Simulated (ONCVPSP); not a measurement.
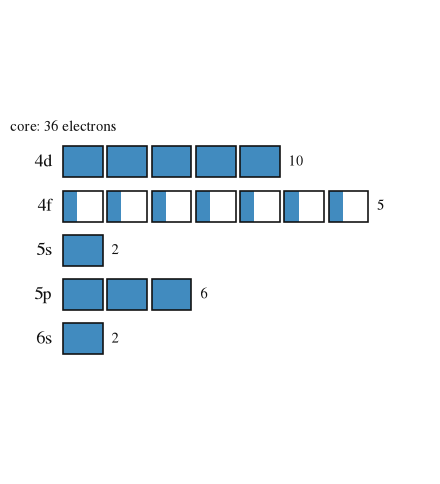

**Figure 1.** The valence shells of the reference configuration: a box for each of the 2l + 1 orbitals, shaded by the share of the shell that is filled, with the electron count at the right. The shells are those of the unaltered input.

**Pseudopotential generation for Pm**

Promethium (Pm, Z = 61), core [Kr], reference valence 4d10 4f5 5s2 5p6 6s2, valence charge 25. (This line and the method describe the unaltered input from which the odd one was made.) Level asked for: ONCV potential, PW91, scalar-relativistic, made with ONCVPSP 4.0.1.

## Input file
```
# ATOM AND REFERENCE CONFIGURATION
# atsym  z   nc   nv     iexc    psfile
  Pm 61.00    8    5  -109134      upf
#
#   n    l    f
    1    0    2.00
    2    0    2.00
    2    1    6.00
    3    0    2.00
    3    1    6.00
    3    2   10.00
    4    0    2.00
    4    1    6.00
    4    2   10.00
    4    3    5.00
    5    0    2.00
    5    1    6.00
    6    0    2.00
#
# PSEUDOPOTENTIAL AND OPTIMIZATION
# lmax
    3
#
#   l,   rc,      ep,       ncon, nbas, qcut
    0    2.80    0.00    4    8    4.90
    1    1.80    0.00    4    7    5.10
    2    4.80    0.00    3    7   18.10
    3    0.80    0.00    4    7   13.80
#
# LOCAL POTENTIAL
# lloc, lpopt,  rc(5),   dvloc0
    4    5    0.75    0.00
#
# VANDERBILT-KLEINMAN-BYLANDER PROJECTORs
# l, nproj, debl
    0    2    2.40
    1    1    1.90
    2    2    3.80
    3    2    2.20
#
# MODEL CORE CHARGE
# icmod, fcfact, rcfact
    3    2.25    1.15
#
# LOG DERIVATIVE ANALYSIS
# epsh1, epsh2, depsh
   -6.00    5.00    0.04
#
# OUTPUT GRID
# rlmax, drl
    6.00    0.01
#
# TEST CONFIGURATIONS
# ncnf
    4
# nvcnf
#   n    l    f
    5
    4    2   10.00
    4    3    5.00
    5    0    2.00
    5    1    6.00
    6    0    1.00
#
    5
    4    2   10.00
    4    3    5.00
    5    0    2.00
    5    1    6.00
    6    0    0.00
#
    5
    4    2   10.00
    4    3    4.00
    5    0    2.00
    5    1    6.00
    6    0    0.00
#
    5
    4    2   10.00
    4    3    6.00
    5    0    2.00
    5    1    6.00
    6    0    0.00
#
```

Hardware: 1 CPU thread, shared host.

Launched with:
```bash
oncvpsp.x < Pm.dat > Pm.out
```

## The program's output (extracts)
```
ONCVPSP  (Optimized Norm-Conservinng Vanderbilt PSeudopotential)
scalar-relativistic version 4.0.1

#   n    l    f        energy (Ha)
    1    0    2.00    -1.6547875E+03
    2    0    2.00    -2.6904974E+02
    2    1    6.00    -2.4027150E+02
    3    0    2.00    -5.8669087E+01
    3    1    6.00    -4.9634008E+01
    3    2   10.00    -3.7250476E+01
    4    0    2.00    -1.1663701E+01
    4    1    6.00    -8.6990132E+00
    4    2   10.00    -4.5126585E+00
    4    3    5.00    -8.1150424E-02
    5    0    2.00    -1.5406413E+00
    5    1    6.00    -8.3458741E-01
    6    0    2.00    -1.3146925E-01

Reference configufation results
  iterations    38
  all-electron total energy (Ha)   -1.00217833D+04

Begin loop to  construct optimized pseudo wave functions
and semi-local pseudopoentials for all angular momenta

Calculating optimized projector #   1

 for l=   0

    Fraction of norm inside rc  0.988248
    Optimizing pswf for qcut=   4.90 a_B^-1,  ecut=  12.03 Ha
    Residual kinetic energy error=  5.98D-08 Ha

    Energy error per electron        Cutoff
         Ha          eV             Ha
         0.01000     0.27211        2.43
         0.00100     0.02721        5.51
         0.00010     0.00272        8.06
         0.00001     0.00027        9.47

Calculating optimized projector #   2

 for l=   0

    Fraction of norm inside rc  0.128475
    Optimizing pswf for qcut=   4.90 a_B^-1,  ecut=  12.03 Ha
    Residual kinetic energy error=  3.27D-07 Ha

    Energy error per electron        Cutoff
         Ha          eV             Ha
         0.01000     0.27211        1.98
         0.00100     0.02721        5.71
         0.00010     0.00272        8.36
         0.00001     0.00027       10.09

Calculating optimized projector #   1

 for l=   1

    Fraction of norm inside rc  0.626816
    Optimizing pswf for qcut=   5.09 a_B^-1,  ecut=  12.96 Ha
    Residual kinetic energy error=  1.38D-03 Ha

    Energy error per electron        Cutoff
         Ha          eV             Ha
         0.01000     0.27211        8.38
         0.00100     0.02721       14.43
         0.00010     0.00272       41.09
         0.00001     0.00027       48.74

WARNING wellstate: localized bound state found for n= 5 l= 2
WARNING this state with energy -0.06770930
WARNING will be used for the first projector

Calculating optimized projector #   1

 for l=   2

    Fraction of norm inside rc  1.000000
    Optimizing pswf for qcut=  18.10 a_B^-1,  ecut= 163.78 Ha
    Residual kinetic energy error=  2.55D-21 Ha
 ERROR pspot:  first pseudo wave function has node,          program will stop
 ERROR pspot: try changing psp parameters for this l
```

## What the run reported

- outcome: ended with an error
- wall time: 1.2 s

## Diagnosis

The input is odd on purpose: rc of l = 2 set to 4.80 bohr. The generator stopped with the message “ERROR pspot: first pseudo wave function has node, program will stop”. In words: the optimised pseudo-wave of the first projector has a node, so the radial equation cannot be inverted for a potential. It was at work on the d channel when it stopped.
